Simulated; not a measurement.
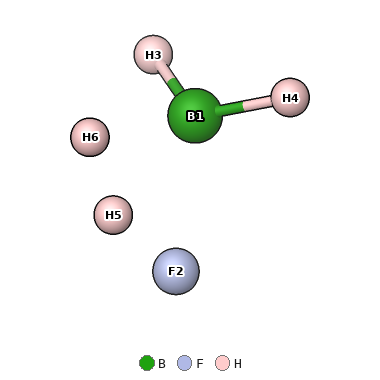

The system is the reacting system BFH4 (fragments BFH₂ + H₂ where the first distance is long, BH₃ + FH where the second is long); the picture shows the reference structure. First axis: distance B1–H6 (bond that forms). Second axis: distance B1–F2 (bond that breaks). Relaxed at each point: all other coordinates. The grid has 13 × 13 points. Points are written as (first, second). Energies are in kcal/mol, from a guessed transition structure relaxed with its forming and breaking bonds held. Energies and slopes of some neighbouring points disagree (a jump in structure or state, or too coarse a mesh). The restricted reference is unstable at some or all points, so the energies there are unreliable. Computed with an electronic-structure code, RHF-MP2, frozen core/def2-TZVP.

Its coordinates:

```xyz
6

B    -0.3110    0.1584   -0.3071
F     1.3538    0.2068   -0.0985
H    -0.5986   -0.5787   -1.1833
H    -0.7905    1.2100   -0.0665
H     0.6199   -0.3573    0.6788
H    -0.2737   -0.6391    0.9766
```

Range: distance B1–H6 (bond that forms) from 1.035 to 2.535 Å; distance B1–F2 (bond that breaks) from 1.296 to 2.496 Å.

What landscape does the calculation give?

The lowest grid point is at (2.535 Å, 1.350 Å), −46 kcal/mol from a guessed transition structure relaxed with its forming and breaking bonds held. It lies in a valley that leaves the map towards separated partners. Some other grid points that lie below all their computed neighbours, which need not make them true minima: (1.195 Å, 2.134 Å) (29 kcal/mol higher). The highest grid point, (2.535 Å, 2.496 Å), lies 121 kcal/mol above the lowest.

```csv
"second ↓, first →",1.035,1.102,1.195,1.300,1.415,1.537,1.666,1.800,1.939,2.082,2.229,2.380,2.535
2.496,−7,−13,−16,−13,−6,4,15,27,39,50,60,70,75
2.372,−7,−13,−16,−13,−6,3,15,26,38,49,59,64,64
2.251,−7,−14,−16,−14,−7,3,14,26,37,48,52,52,53
2.134,−7,−14,−16,−14,−7,3,14,25,36,39,40,41,41
2.019,−7,−13,−16,−14,−7,3,13,24,26,27,28,28,28
1.908,−6,−13,−16,−13,−7,10,12,13,14,14,15,15,15
1.801,−5,−12,−15,−13,1,1,1,1,1,2,2,2,2
1.698,−3,−10,0,−6,−9,−10,−10,−11,−11,−11,−11,−12,−12
1.600,0,−7,−8,−14,−18,−20,−21,−22,−22,−23,−24,−24,−24
1.508,8,−4,−14,−21,−25,−28,−30,−31,−32,−33,−34,−34,−35
1.424,−6,−16,−25,−31,−30,−34,−36,−38,−39,−41,−41,−42,−42
1.350,−6,−17,−26,−32,−32,−36,−39,−41,−43,−44,−45,−45,−46
1.296,−3,−13,−23,−29,−33,−34,−38,−40,−43,−44,−45,−45,−45
```

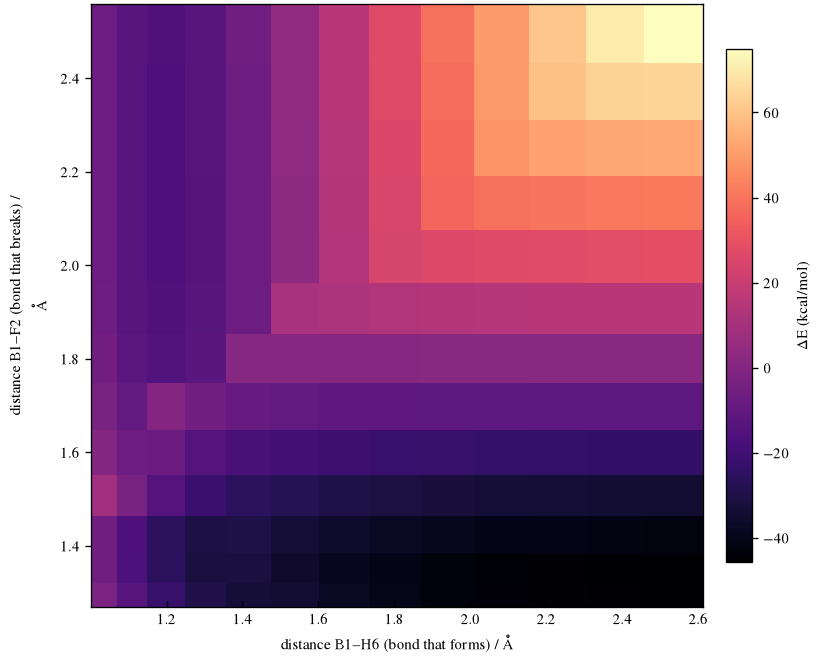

The picture shows one coloured cell a grid point.

Time for the 169 points that were run: 24 min on 1 thread of Arm Neoverse V1, with other jobs on the host.
